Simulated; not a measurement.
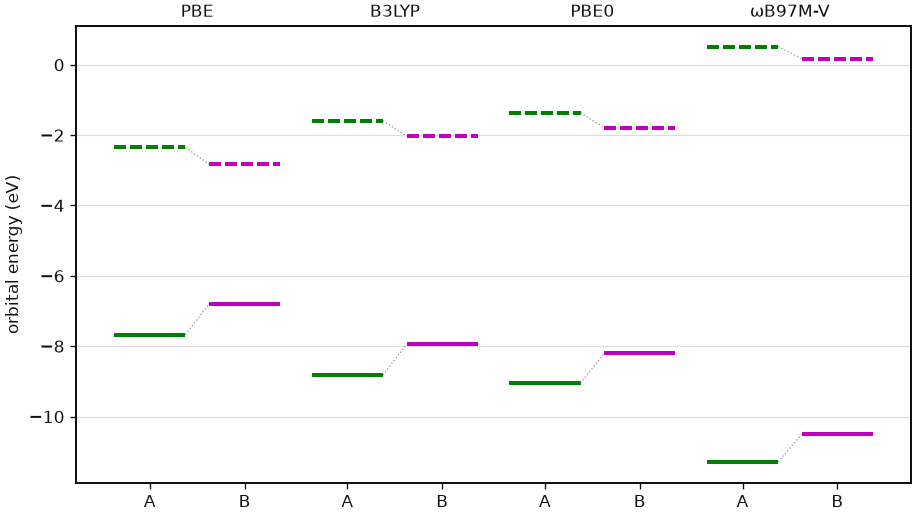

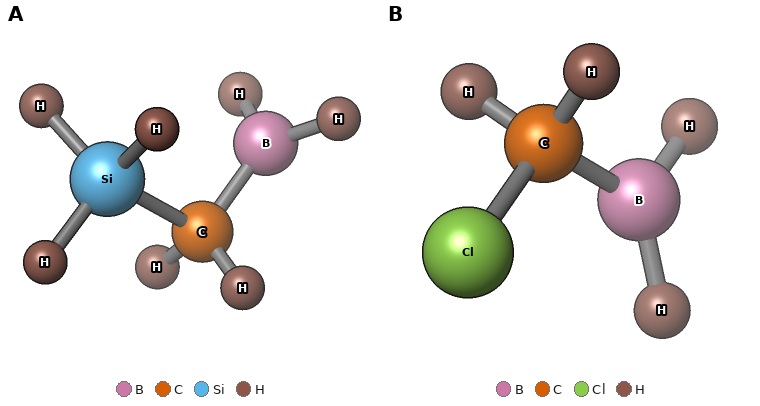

One change: A, CH₇BSi (SMILES BC[SiH3]), becomes B, CH₄BCl (SMILES BCCl). SiH₃ on C is replaced by Cl. HOMO (solid) and LUMO (dashed) computed in def2-TZVPP at PBE0-D4/def2-TZVP geometries, both minima by their frequencies, gas phase. Empty levels above zero depend strongly on the basis.

Question: What does the change do to HOMO and LUMO?

Answer: PBE: the HOMO rises by 0.87 eV, the LUMO falls by 0.48 eV, and the separation goes from 5.32 to 3.97 eV. B3LYP: the HOMO rises by 0.88 eV, the LUMO falls by 0.45 eV, and the separation goes from 7.24 to 5.91 eV. PBE0: the HOMO rises by 0.85 eV, the LUMO falls by 0.42 eV, and the separation goes from 7.68 to 6.41 eV. ωB97M-V: the HOMO rises by 0.78 eV, the LUMO falls by 0.35 eV, and the separation goes from 11.81 to 10.67 eV.

Question: Do the functionals agree on the effect?

Answer: They agree on the direction for both levels; the HOMO shift lies between 0.78 and 0.88 eV and the LUMO shift between −0.48 and −0.35 eV, while the separations themselves differ by up to 6.7 eV between functionals.
